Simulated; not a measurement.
**Run report: CmC, single-point calculation**

- system: CmC (F-43m, 2 atoms in the cell)
- method: DFT PBEsol+U, scalar-relativistic, plane waves, PAW, Ueff = 2 eV on Cm f, spin-polarised

The structure was built on a prototype by a generator; it need not be a known phase. It belongs to a series of runs on one base structure; here: coarse mesh, to find the state of the open shells. Figures and captions count atoms from 1; the log counts them from 0 in places.

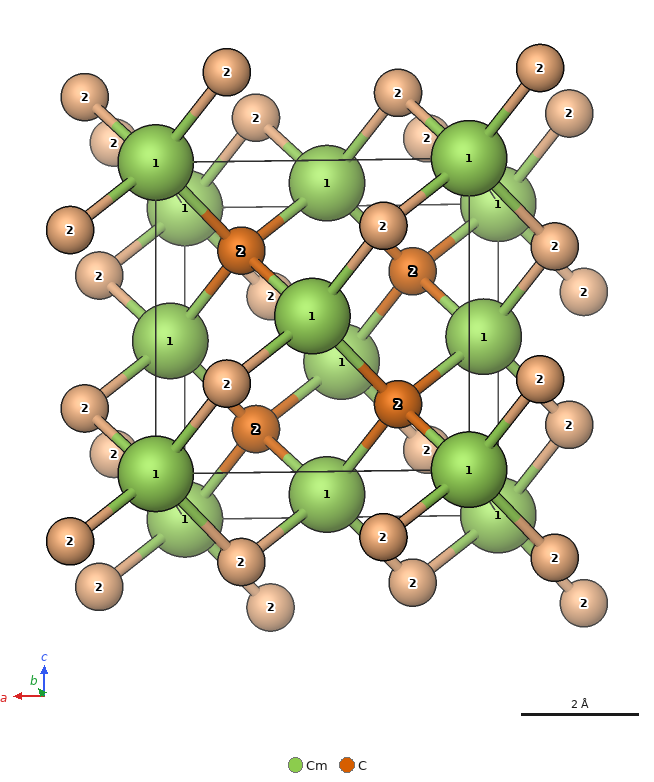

Figure 1. The structure as given in the input (ball-and-stick view of the cell 4 times as large as that of the calculation, set on its symmetry axes, seen at an oblique angle; neighbours outside the cell are drawn fainter; atoms are numbered from 1 in the order of the input).

### The input
```yaml
crystal:
  lattice:
    - [0.0, 2.6979891809, 2.6979891809]
    - [2.6979891809, 0.0, 2.6979891809]
    - [2.6979891809, 2.6979891809, 0.0]
  atoms:
    - { symbol: Cm, position: [0.0, 0.0, 0.0], spin: 0.5 }
    - { symbol: C, position: [0.25, 0.25, 0.25] }
basis:
  ecutwfc: 420
  ecutrho_ratio: 4
kpoints:
  mp_grid: { grid: [5, 5, 5] }
hamiltonian:
  xc: pbesol
  hubbard: { sites: [{ species: Cm, l: f, u_eff: 2.0 }] }
scf:
  occupations: { method: gaussian, width: 0.05 }
output:
  forces: true
  stress: true
  eigenvalues: true
  populations: true
  hubbard: { sites: [{ species: Cm, l: f }] }
magnetization:
  spin_polarized: true
```

Hardware: 4 threads of Arm Neoverse N1, 60 GiB of memory available, shared host.

Run as:
```bash
dft run input.yaml --threads 4 --pin off --max-ram 9216MiB --backend cpu --events-out ev --progress --plain --runs-dir out
```

### Log
```
Warning: where an SCF of this run starts from atoms to list the orders of its open shells, Cm (site 0, from 0) starts with 6.90 μB on its 5f shell, in the place of the 0.50 μB that the deck gives it: an open f shell starts with all that it can hold by Hund's first rule. To start from spheres of the given moment, type scf.initial_density.shell_occupations: []
Cm: projections on atomic orbitals take those of the free atom [Xe 4f14 5d10] 5f7 6s2 6p6 6d1 7s2, of charge +0.00 (hamiltonian.pseudopotentials.projection_atoms); the dataset's partial waves leave at most 1.5e-4 of an orbital's norm unspanned inside its sphere
C: projections on atomic orbitals take those of the free atom [He] 2s2 2p2, of charge +0.00 (hamiltonian.pseudopotentials.projection_atoms); the dataset's partial waves leave at most 3.7e-9 of an orbital's norm unspanned inside its sphere
band count auto-derived: 18 (N_el = 22.0; filled up to band 11; 16 by the electrons, moments and atoms)
Engine: dft, aarch64-unknown-linux-gnu
Pseudopotentials: kind: paw
Pseudopotential: Cm, paw, valence charge 18, recommended cutoff 420 eV (normal), Cm.paw
Pseudopotential: C, paw, valence charge 4, recommended cutoff 420 eV (normal), C.paw
Functional definition: PBEsol
  exchange = pbesol_x
  correlation = pbesol_c
Crystal: 2 atoms, lattice volume = 39.278 Å³
Basis set: ecut = 420 eV, 749 PW (Γ), exchange–correlation on 54×54×54 points (8 copies of the dense FFT grid, shifted against one another)
Bands: 18, of which v1, the nominal top of the filled ones, is band 11 counted from 1 (10 counted from 0)
Symmetry: 24 space group operations
Space group: F-43m (ITA 216), of the structure as read, at distance tolerance 3.4e-5 Å
Magnetic group: BNS 216.74 (UNI 1576), of the structure as read, at distance tolerance 3.4e-5 Å
k-points: 10 of 125 (time reversal used)
Non-local potential: Cm, projectors of the file, l = 0: 3, l = 1: 2, l = 2: 2, l = 3: 3
Non-local potential: C, projectors of the file, l = 0: 2, l = 1: 2, l = 2: 1
PAW form: soft (Blöchl's): semilocal exchange-correlation on the pseudo side does not see the compensation charge
PAW frozen core: Cm, regenerated for the run's functional, and the local potential with it (the file was generated under x = pbe(κ = 0.804, μ = 0.2195149727645171), c = pbe(β = 0.06672455060314922))
PAW frozen core: C, regenerated for the run's functional, and the local potential with it (the file was generated under x = pbe(κ = 0.804, μ = 0.2195149727645171), c = pbe(β = 0.06672455060314922))
PAW one-centre angular grid: Cm, 590 points (default); XC on 64 Gauss nodes
PAW one-centre angular grid: C, 110 points (default); XC on 64 Gauss nodes
Initial density: superposition of atomic densities (chi_scale 0.1, normalization cell, long waves kept (reshape's long-wave potential 0.00 eV rms))
Starting moments: Σ|m| = 0.5 μB on 1 of 2 sites
Initial wavefunctions: pseudopotential atomic-orbital guess
Functional: x = pbesol(κ = 0.804, μ = 0.12345679012345678), c = pbesol(β = 0.046)
SCF iter   1: F=—  HF=-16237.049833 eV  |F-HF|=—  |Δ(HF+E_count)|=         —  Δρ=4.32e-2 (↑3.97e-2 ↓4.32e-2)  dr2=2.94e0  dr2_m=1.94e-1  M=6.241 μB ∫|m|=6.806 μB  β_m=0.30  ethr=3.10e-3  ⟨swp⟩=5.1  Hψ=1460  notcnv=0
Mixer restart at iter 1: flushing history
preconditioner: auto → none  [insulator: Δε(μ)=0.056 eV  Ē_g=10.928 eV  σ=0.050 eV  W_gap=0.57  n_scr=14 (ndim 8)  ℏωp=26.5 eV  f_vac=0.000  D(μ)=3.56/eV (n_scr^D=58)  ε∞_Penn≈6.9]
SCF iter   2: F=—  HF=-16237.829769 eV  |F-HF|=—  |Δ(HF+E_count)|=   7.80e-1  Δρ=1.41e-2 (↑1.41e-2 ↓1.21e-2)  dr2=1.69e-1  dr2_m=7.21e-3  M=6.791 μB ∫|m|=6.994 μB  β_m=0.37  ethr=3.10e-3  ⟨swp⟩=2.0  Hψ=774  notcnv=0  defer=26
SCF iter   3: F=—  HF=-16238.713306 eV  |F-HF|=—  |Δ(HF+E_count)|=         —  Δρ=8.66e-3 (↑8.04e-3 ↓8.66e-3)  dr2=7.35e-2  dr2_m=3.56e-3  M=6.880 μB ∫|m|=7.054 μB  β_m=0.37  ethr=7.69e-4  ⟨swp⟩=2.6  Hψ=723  notcnv=0  defer=26
Mixer restart at iter 3: flushing history
SCF iter   4: F=—  HF=-16239.002320 eV  |F-HF|=—  |Δ(HF+E_count)|=   2.89e-1  Δρ=6.23e-3 (↑5.56e-3 ↓6.23e-3)  dr2=1.62e-2  dr2_m=5.25e-3  M=6.955 μB ∫|m|=7.099 μB  β_m=0.65  ethr=3.34e-4  ⟨swp⟩=2.0  Hψ=599  notcnv=0  defer=26
SCF iter   5: F=—  HF=-16239.226684 eV  |F-HF|=—  |Δ(HF+E_count)|=   2.24e-1  Δρ=7.60e-3 (↑7.21e-3 ↓7.60e-3)  dr2=1.27e-1  dr2_m=5.13e-4  M=6.960 μB ∫|m|=7.119 μB  β_m=0.50  ethr=7.35e-5  ⟨swp⟩=2.1  Hψ=743  notcnv=0  defer=26
SCF iter   6: F=—  HF=-16239.203225 eV  |F-HF|=—  |Δ(HF+E_count)|=   2.35e-2  Δρ=1.18e-3 (↑1.18e-3 ↓1.08e-3)  dr2=1.14e-4  dr2_m=4.41e-4  M=6.960 μB ∫|m|=7.137 μB  β_m=0.56  ethr=7.35e-5  ⟨swp⟩=2.0  Hψ=699  notcnv=0  defer=26
SCF iter   7: F=—  HF=-16239.203855 eV  |F-HF|=—  |Δ(HF+E_count)|=   6.30e-4  Δρ=5.87e-4 (↑5.33e-4 ↓5.87e-4)  dr2=7.14e-6  dr2_m=1.11e-4  M=6.960 μB ∫|m|=7.142 μB  β_m=0.78  ethr=5.20e-7  ⟨swp⟩=2.4  Hψ=663  notcnv=0  defer=24
SCF iter   8: F=—  HF=-16239.204153 eV  |F-HF|=—  |Δ(HF+E_count)|=   2.98e-4  Δρ=1.30e-4 (↑1.30e-4 ↓7.01e-5)  dr2=1.22e-5  dr2_m=1.17e-6  M=6.960 μB ∫|m|=7.149 μB  β_m=0.73  ethr=3.24e-8  ⟨swp⟩=2.4  Hψ=627  notcnv=0  defer=24
SCF iter   9: F=—  HF=-16239.204163 eV  |F-HF|=—  |Δ(HF+E_count)|=   1.00e-5  Δρ=4.45e-5 (↑2.35e-5 ↓4.45e-5)  dr2=8.91e-7  dr2_m=2.95e-7  M=6.960 μB ∫|m|=7.149 μB  β_m=0.77  ethr=3.24e-8  ⟨swp⟩=2.0  Hψ=580  notcnv=0  defer=24
SCF iter  10: F=—  HF=-16239.204167 eV  |F-HF|=—  |Δ(HF+E_count)|=   4.13e-6  Δρ=2.18e-5 (↑2.18e-5 ↓8.84e-6)  dr2=2.66e-7  dr2_m=3.28e-8  M=6.960 μB ∫|m|=7.150 μB  β_m=0.79  ethr=4.05e-9  ⟨swp⟩=2.4  Hψ=565  notcnv=0  defer=24
SCF iter  11: F=—  HF=-16239.204168 eV  |F-HF|=—  |Δ(HF+E_count)|=   4.57e-7  Δρ=4.63e-6 (↑4.63e-6 ↓2.82e-6)  dr2=1.52e-8  dr2_m=2.06e-9  M=6.960 μB ∫|m|=7.150 μB  β_m=0.90  ethr=1.21e-9  ⟨swp⟩=2.1  Hψ=573  notcnv=0  defer=24
SCF iter  12: F=-16239.204168 eV  HF=-16239.204168 eV  |F-HF|=5.46e-12  |Δ(HF+E_count)|=   4.25e-8  Δρ=5.41e-7 (↑3.29e-7 ↓5.41e-7)  dr2=1.28e-10  dr2_m=5.05e-11  M=6.960 μB ∫|m|=7.150 μB  ethr=6.93e-11  ⟨swp⟩=5.0  Hψ=1400  notcnv=0
SCF 1 converged in 12 iterations: F = -16239.204168 eV  dr2 = 1.28e-10
  greatest PAW one-centre occupation: 0.995 electrons in one spin orbital (limit 2), on the Cm atom at site 0 (counted from 0), in its partial waves of l = 0
```

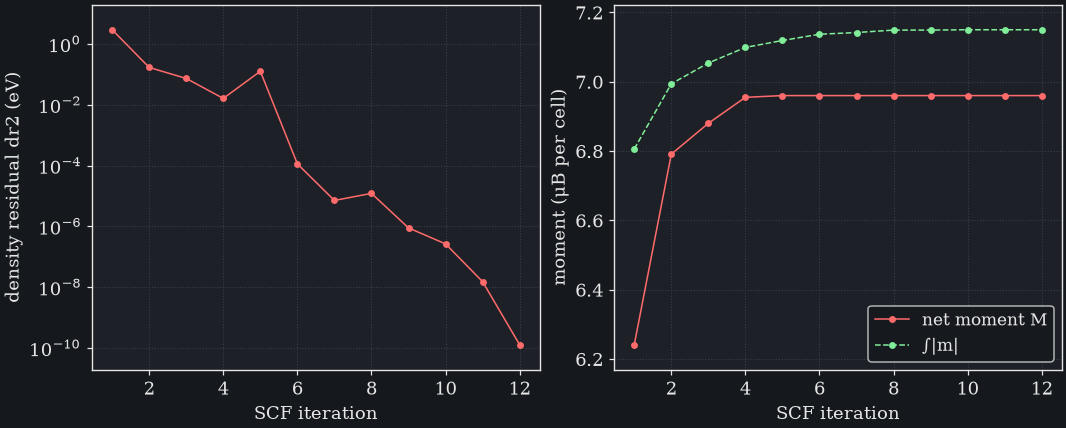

Figure 2. Convergence of the self-consistent field: density residual dr2 and magnetic moment against the SCF iteration. The residual comes down, with one marked jump up, by a factor of about 8, at step 5. The net moment goes from 6.2 to 7.0 μB per cell.

```
SCF converged after 12 iterations
Magnetization: 6.9600 μB (14.4800 up, 7.5200 down)
Absolute magnetization: 7.1498 μB (∫|ρ↑−ρ↓|, with the PAW one-centre terms)
Spin contamination: 0.0479 ħ² per cell (⟨S²⟩ above its minimum at these occupations)
Per-site moments (μB) at R_I (Å): [(6.240839741646258, 0.963817457540425), (-0.08422627630325476, 0.963817457540425)]
Free energy (F): -16239.204168 eV
Harris-Foulkes:  -16239.204168 eV  (|F-HF|=5.46e-12)
Internal energy: -16239.201882 eV  (E = F + TS)
E sigma→0 (E₀):  -16239.203025 eV
Entropy (-TS):   -0.002286 eV (-1.143 meV/atom)
Fermi energy:    11.891706 eV
--- Per-component energies (eV) ---
  E_band       = 10.213612
  E_kinetic    = 447.019073
  E_local      = -1967.592173  (includes V_loc(G=0)·N_el)
  E_nonlocal   = 801.979387
  E_hartree    = 732.322587
  E_xc         = -224.421797
  E_vxc        = -253.529959  (∫ρ·V_xc dr)
  E_hubbard    = 0.267405  (on-site DFT+U / exact-exchange correction)
  E_vhub       = -6.501450  (the Hubbard potential's part of the band-sum identity)
  E_paw        = -13794.997755  (= ΣΔE_a)
  E_vpaw       = -475.807048  (= ΣTr[D̂ρ^β])
  E_aug_tail   = 0.000007  (compensation charges beyond the density's cutoff)
  E_ewald      = -2234.051356
  E_core_change = 0.272739  (= ΣΔE_core)
  E_smearing   = -0.002286  (= −TS)
  E_closure    = -0.000000  (closes the sum)
  Σ components = -16239.204168   (vs F -16239.204168, Δ=0.00e0)
--- Forces (eV/Å), atoms counted from 1 ---
  atom   1  Cm     0.00000000    -0.00000000    -0.00000000
  atom   2  C     -0.00000000     0.00000000    -0.00000000
  max |Σ_I F_I| component: 3.89e-16 eV/Å
--- Stress (GPa, compression-positive) ---
        0.412749       0.000000      -0.000000
        0.000000       0.412749       0.000000
       -0.000000       0.000000       0.412749
  P = ⅓ Tr σ = 0.4127 GPa (4.127 kbar)
--- Band table (eV; the first three rows and the last of 20) ---
  k-point 0 ↑: bands = ["-38.4458", "-8.1475", "-8.1475", "-8.1475", "2.1639", "8.8253", "8.8253", "8.8253", "9.0157", "9.6009", "9.6009", "9.6009", "10.7012", "10.7012", "10.7012", "15.3288", "16.7250", "16.7250"]
  k-point 1 ↑: bands = ["-38.4377", "-8.4616", "-8.1873", "-8.1873", "2.7683", "8.8150", "8.8928", "8.8928", "9.1932", "9.4699", "9.4699", "9.6046", "10.2984", "11.0647", "11.0647", "16.3417", "16.3417", "16.6201"]
  k-point 2 ↑: bands = ["-38.4245", "-8.9146", "-8.2508", "-8.2508", "3.5370", "8.9673", "8.9673", "9.1298", "9.4007", "9.4587", "9.4587", "9.6107", "10.4369", "11.2328", "11.2328", "16.9800", "17.0869", "17.0869"]
  k-point 9 ↓: bands = ["-34.7594", "-6.4295", "-6.0085", "-5.7926", "4.6287", "10.0599", "11.1164", "12.1572", "14.4553", "14.8658", "14.9310", "15.0351", "15.2367", "15.3810", "15.7813", "16.2504", "17.4030", "19.5737"]
Occupation matrices written to [file]
--- Löwdin populations: 2 sites ---
  site symbol       q [e]    m [muB]
     0     Cm     17.6645     7.0993
     1      C      4.3121    -0.1426
  spilling = 0.001062 (of n_electrons = 22.000000)
--- Occupation matrices: 1 shell (run DFT+U table (all-electron-ortho-atomic); ε = 2.24e-4) ---
  Cm0 f_5F: site group Td (-43m)
  Cm0 f_5F up     Tr n = 6.8815  λ = 0.966 0.981 0.981 0.981 0.991 0.991 0.991  [xyz 1.00 (A1 1.00) A1(1.00) | 3× z(x2-y2) 0.33 (T1 1.00) T1(1.00) | 3× z3 0.33 (T2 1.00) T2(1.00)]
  Cm0 f_5F dn     Tr n = 0.1548  λ = 0.020 0.020 0.020 0.023 0.023 0.023 0.024  [3× z3 0.33 (T2 1.00) T2(1.00) | 3× z(x2-y2) 0.33 (T1 1.00) T1(1.00) | xyz 1.00 (A1 1.00) A1(1.00)]
  Tr n, λ and their labels are of the run-group-symmetrised matrices; stabiliser: 24 of 48 elements of G0×{1,Θ} (closed), max defect 3.8e-15 at τ = 4.7e-5
```

### File populations.tsv
```
# site	symbol	l	j	q_up	q_dn
# orbitals = lowdin
# n_electrons = 22.000000
# spilling = 0.001062
# projection_atom_Cm: [Xe 4f14 5d10] 5f7 6s2 6p6 6d1 7s2
# projection_atom_C: [He] 2s2 2p2
0	Cm	0_6S	-	0.968986	0.971980
0	Cm	0_7S	-	0.253255	0.202716
0	Cm	1_6P	-	2.947520	2.926522
0	Cm	2_6D	-	1.324378	1.019538
0	Cm	3_5F	-	6.887765	0.161869
1	C	0_2S	-	0.634791	0.656214
1	C	1_2P	-	1.449937	1.571155
```

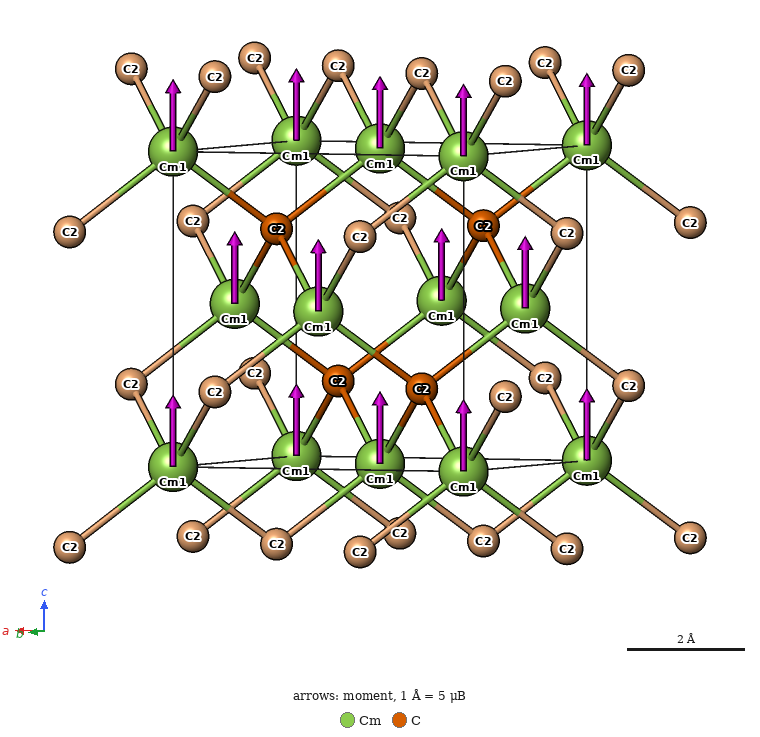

Figure 3. Magnetic moments of the sites as pink arrows (ball-and-stick view of the cell 4 times as large as that of the calculation, set on its symmetry axes, seen at an oblique angle; neighbours outside the cell are drawn fainter; atoms are numbered from 1 in the order of the input); small moments hardly show. The run is collinear, so the axis drawn is arbitrary. Site moments: Cm1 (6.24 μB); C2 (−0.08 μB). They are counted near the atoms and needn't add up to the moment of the cell.

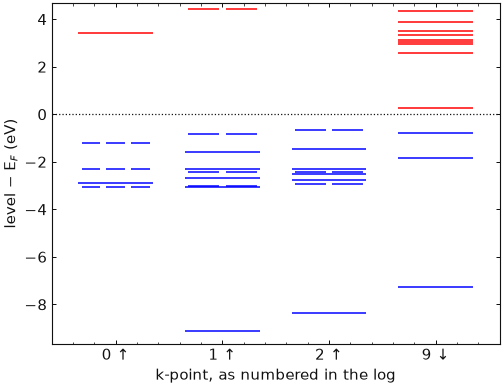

Figure 4. Kohn–Sham levels near the Fermi level (dotted) at the few k-points that the log prints; levels within 0.02 eV of each other stand side by side. The system is metallic on the full mesh.

### Results in brief

```json
{"quantity": "outcome", "value": "converged"}
{"quantity": "space group (tolerance 0.01 Å)", "value": "F-43m (216)"}
{"quantity": "electrons treated", "value": "22"}
{"quantity": "free energy", "value": "−16239.2042 eV"}
{"quantity": "Fermi energy", "value": "11.892 eV"}
{"quantity": "gap on the k-point mesh", "value": "none (metallic)"}
{"quantity": "net moment of the cell", "value": "6.96 μB"}
{"quantity": "integrated absolute moment", "value": "7.15 μB"}
{"quantity": "pressure", "value": "0.41 GPa"}
{"quantity": "largest force (length of the vector)", "value": "under 0.001 eV/Å"}
{"quantity": "wall time", "value": "3 s (CPU time 8.1 s)"}
{"quantity": "peak memory", "value": "0.37 GiB"}
```

### Notes

The electronic state found may not be the lowest one. DFT+U on an f shell has many self-consistent states, and spin–orbit coupling is left out here.
